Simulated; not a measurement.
Run report: Mg2F, single-point calculation

The run: single-point calculation of Mg2F (Pnnm, 6 atoms in the cell). Method and program: DFT PBE, scalar-relativistic, plane waves, PAW, no spin polarisation.

The structure was made by swapping elements on the sites of another compound; it need not be a known phase. It belongs to a series of runs on one base structure; here: anti-CrCl2 type (Pnnm, No. 58). Figures and captions count atoms from 1; the log counts them from 0 in places.

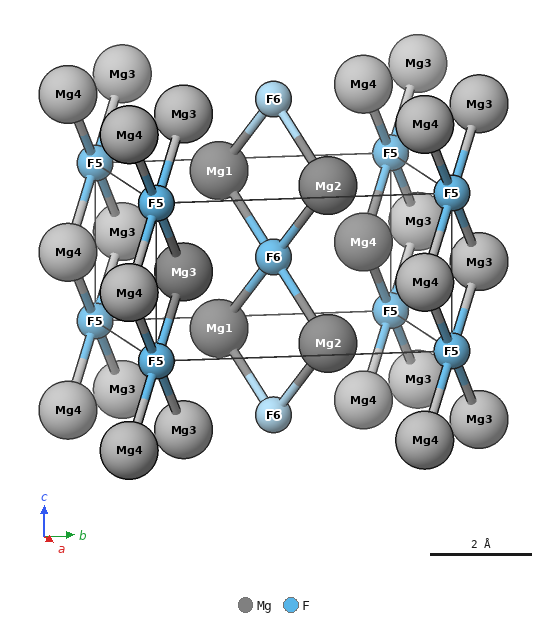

Figure 1. The input geometry (ball-and-stick view of the cell of the calculation, seen slightly off an axis; neighbours outside the cell are drawn fainter; atoms are numbered from 1 in the order of the input).

Input:
```yaml
crystal:
  lattice:
    - [5.4158257686, 0.0, 0.0]
    - [0.0, 6.0050937213, 0.0]
    - [0.0, 0.0, 3.1621024909]
  atoms:
    - { symbol: Mg, position: [0.278, 0.362, 0.0] }
    - { symbol: Mg, position: [0.722, 0.638, 0.0] }
    - { symbol: Mg, position: [0.778, 0.138, 0.5] }
    - { symbol: Mg, position: [0.222, 0.862, 0.5] }
    - { symbol: F, position: [0.0, 0.0, 0.0] }
    - { symbol: F, position: [0.5, 0.5, 0.5] }
basis:
  ecutwfc: 420
kpoints:
  mp_grid: { grid: [4, 4, 6] }
hamiltonian:
  xc: pbe
scf:
  occupations: { method: gaussian, width: 0.1 }
  lower_state_search: "off"
output:
  forces: true
  stress: true
  eigenvalues: true
```

Machine: 1 thread of Arm Neoverse V1, 24 GiB of memory available, shared host.

Run as:
```bash
dft run input.yaml --threads 1 --pin off --max-ram 2560MiB --backend cpu --events-out ev --progress --plain --runs-dir out
```

Output:
```
Engine: dft, aarch64-unknown-linux-gnu
Pseudopotentials: kind: paw
Pseudopotential: Mg, paw, valence charge 10, recommended cutoff 420 eV (normal), Mg.paw
Pseudopotential: F, paw, valence charge 7, recommended cutoff 420 eV (normal), F.paw
Functional definition: PBE
  parameter kappa = 0.804
  parameter beta = 0.06672455060314922
  exchange = pbe_x(kappa = kappa, mu = beta*pi^2/3)
  correlation = pbe_c(beta = beta)
Crystal: 6 atoms, lattice volume = 102.840 Å³
Basis set: ecut = 420 eV, 2021 PW (Γ), exchange–correlation on 80×90×48 points (8 copies of the dense FFT grid, shifted against one another)
Bands: 33, of which v1, the nominal top of the filled ones, is band 27 counted from 1 (26 counted from 0)
Symmetry: 8 space group operations
Space group: Pnnm (ITA 58), of the structure as read, at distance tolerance 4.7e-5 Å
k-points: 36 of 96
Non-local potential: Mg, projectors of the file, l = 0: 3, l = 1: 2, l = 2: 1
Non-local potential: F, projectors of the file, l = 0: 2, l = 1: 2, l = 2: 1
PAW form: soft (Blöchl's): semilocal exchange-correlation on the pseudo side does not see the compensation charge
PAW one-centre angular grid: Mg, 110 points (default); XC on 64 Gauss nodes
PAW one-centre angular grid: F, 110 points (default); XC on 64 Gauss nodes
Initial density: superposition of atomic densities (neutral atoms: chi_scale 0, normalization atom), corrected by the library's trained network
Initial wavefunctions: pseudopotential atomic-orbital guess
Functional: x = pbe(κ = 0.804, μ = 0.2195149727645171), c = pbe(β = 0.06672455060314922)
SCF iter   1: F=—  HF=-9313.374193 eV  |F-HF|=—  |Δ(HF+E_count)|=         —  Δρ=3.52e-3  dr2=7.77e-3  ethr=1.77e-3  ⟨swp⟩=6.5  Hψ=5440  notcnv=0  defer=3
preconditioner: auto → Kerker (q_TF=auto, 2.451 Å⁻¹)  [metal: Δε(μ)=0.042 eV  Ē_g=9.306 eV  σ=0.100 eV  W_gap=0.23  n_scr=26 (ndim 8)  ℏωp=15.5 eV  f_vac=0.000  D(μ)=2.75/eV (n_scr^D=12)]
SCF iter   2: F=—  HF=-9313.373073 eV  |F-HF|=—  |Δ(HF+E_count)|=   1.12e-3  Δρ=1.50e-3  dr2=1.74e-3  ethr=1.44e-5  ⟨swp⟩=2.0  Hψ=1825  notcnv=0  defer=6
SCF iter   3: F=—  HF=-9313.373404 eV  |F-HF|=—  |Δ(HF+E_count)|=   3.31e-4  Δρ=7.93e-4  dr2=7.34e-4  ethr=3.23e-6  ⟨swp⟩=1.0  Hψ=1145  notcnv=0  defer=6
SCF iter   4: F=—  HF=-9313.373517 eV  |F-HF|=—  |Δ(HF+E_count)|=   1.13e-4  Δρ=1.59e-4  dr2=4.55e-5  ethr=1.36e-6  ⟨swp⟩=2.2  Hψ=1322  notcnv=0  defer=6
SCF iter   5: F=—  HF=-9313.373424 eV  |F-HF|=—  |Δ(HF+E_count)|=   9.29e-5  Δρ=4.01e-5  dr2=2.90e-6  ethr=8.42e-8  ⟨swp⟩=2.0  Hψ=1450  notcnv=0  defer=6
SCF iter   6: F=—  HF=-9313.373424 eV  |F-HF|=—  |Δ(HF+E_count)|=   2.39e-7  Δρ=1.39e-5  dr2=2.36e-7  ethr=5.38e-9  ⟨swp⟩=3.0  Hψ=2158  notcnv=0  defer=6
SCF iter   7: F=-9313.373424 eV  HF=-9313.373424 eV  |F-HF|=1.25e-9  |Δ(HF+E_count)|=   6.40e-8  Δρ=3.98e-6  dr2=1.66e-8  ethr=1.85e-10  ⟨swp⟩=8.4  Hψ=4939  notcnv=0
SCF 1 converged in 7 iterations: F = -9313.373424 eV  dr2 = 1.66e-8
  greatest PAW one-centre occupation: 1.000 electrons in one spin orbital (limit 2), on the Mg atom at site 3 (counted from 0), in its partial waves of l = 0
SCF converged after 7 iterations
Free energy (F): -9313.373424 eV
Harris-Foulkes:  -9313.373424 eV  (|F-HF|=1.25e-9)
Internal energy: -9313.359838 eV  (E = F + TS)
E sigma→0 (E₀):  -9313.366631 eV
Entropy (-TS):   -0.013586 eV (-2.264 meV/atom)
Fermi energy:    6.930052 eV
--- Per-component energies (eV) ---
  E_band       = -1511.436754
  E_kinetic    = 718.366562
  E_local      = -7819.276815  (includes V_loc(G=0)·N_el)
  E_nonlocal   = 529.207410
  E_hartree    = 2831.000182
  E_xc         = -275.072336
  E_vxc        = -353.630610  (∫ρ·V_xc dr)
  E_paw        = -1572.469641  (= ΣΔE_a)
  E_vpaw       = -248.102613  (= ΣTr[D̂ρ^β])
  E_aug_tail   = 0.004119  (compensation charges beyond the density's cutoff)
  E_ewald      = -3725.119319
  E_smearing   = -0.013586  (= −TS)
  E_closure    = -0.000000  (closes the sum)
  Σ components = -9313.373424   (vs F -9313.373424, Δ=0.00e0)
--- Forces (eV/Å), atoms counted from 1 ---
  atom   1  Mg    -0.81173851    -0.27281377     0.00000000
  atom   2  Mg     0.81173851     0.27281377     0.00000000
  atom   3  Mg    -0.81173851     0.27281377     0.00000000
  atom   4  Mg     0.81173851    -0.27281377     0.00000000
  atom   5  F     -0.00000000    -0.00000000     0.00000000
  atom   6  F      0.00000000     0.00000000     0.00000000
  max |Σ_I F_I| component: 1.26e-29 eV/Å
--- Stress (GPa, compression-positive) ---
        2.110667       0.000000       0.000000
        0.000000       6.397489       0.000000
        0.000000       0.000000       1.894568
  P = ⅓ Tr σ = 3.4676 GPa (34.676 kbar)
--- Band table (eV; the first three rows and the last of 36) ---
  k-point 0: bands = ["-70.0463", "-70.0449", "-70.0436", "-70.0436", "-36.8502", "-36.8379", "-36.8224", "-36.8174", "-36.7923", "-36.7878", "-36.7868", "-36.7867", "-36.7770", "-36.7692", "-36.7692", "-36.7673", "-19.7170", "-19.6836", "-1.8958", "-1.8610", "-1.3383", "-1.2317", "-1.2180", "-1.1603", "1.4194", "4.8410", "6.1299", "7.2923", "7.7354", "9.3505", "10.1949", "11.0603", "11.4891"]
  k-point 1: bands = ["-70.0459", "-70.0447", "-70.0433", "-70.0433", "-36.8484", "-36.8376", "-36.8214", "-36.8171", "-36.7975", "-36.7937", "-36.7916", "-36.7916", "-36.7759", "-36.7689", "-36.7689", "-36.7675", "-19.6866", "-19.6581", "-1.8098", "-1.7698", "-1.6542", "-1.5943", "-1.2698", "-1.1057", "2.0212", "5.2374", "6.3292", "7.5008", "8.2589", "9.8341", "10.4015", "11.6426", "11.7074"]
  k-point 2: bands = ["-70.0451", "-70.0444", "-70.0428", "-70.0428", "-36.8441", "-36.8377", "-36.8192", "-36.8168", "-36.8076", "-36.8056", "-36.8014", "-36.8013", "-36.7732", "-36.7684", "-36.7683", "-36.7683", "-19.6238", "-19.6078", "-2.3103", "-2.2418", "-1.6302", "-1.5950", "-1.1077", "-1.0006", "3.4385", "6.4194", "6.9655", "7.9143", "8.0872", "10.3241", "10.3909", "11.1035", "11.2346"]
  k-point 35: bands = ["-70.0443", "-70.0443", "-70.0426", "-70.0426", "-36.8406", "-36.8406", "-36.8172", "-36.8172", "-36.8111", "-36.8111", "-36.8070", "-36.8070", "-36.7706", "-36.7706", "-36.7675", "-36.7675", "-19.5869", "-19.5869", "-2.5386", "-2.5386", "-1.5584", "-1.5584", "-1.0099", "-1.0099", "6.4662", "6.4662", "7.1628", "7.1628", "7.8604", "7.8604", "9.0061", "9.0061", "13.9612"]
```

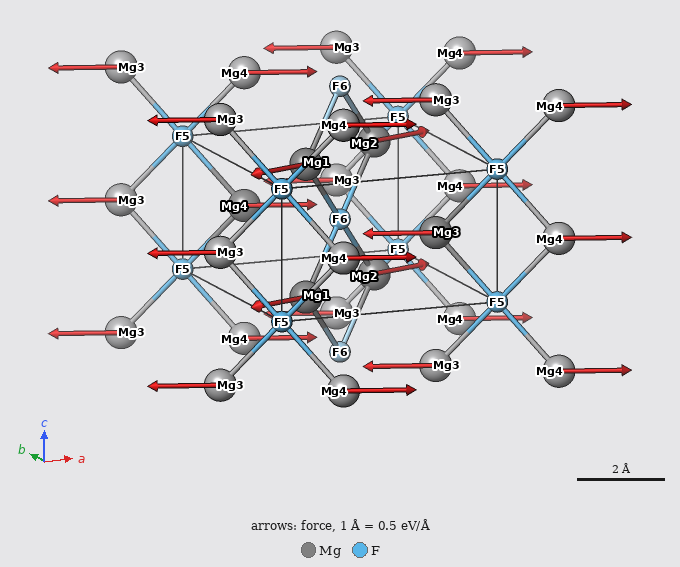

Figure 2. Forces on the atoms as red arrows (ball-and-stick view of the cell of the calculation, seen slightly off an axis; neighbours outside the cell are drawn fainter; atoms are numbered from 1 in the order of the input). The largest act on all 4 Mg atoms (0.86 eV/Å). The geometry is not a stationary point of this energy.

Results in brief:

| quantity | value |
| --- | --- |
| outcome | converged |
| space group (tolerance 0.01 Å) | Pnnm (58) |
| electrons treated | 54 |
| free energy | −9313.3734 eV |
| Fermi energy | 6.930 eV |
| gap on the k-point mesh | none (metallic) |
| pressure | 3.47 GPa |
| largest force (length of the vector) | 0.856 eV/Å |
| wall time | 6 s |
| peak memory | 0.37 GiB |
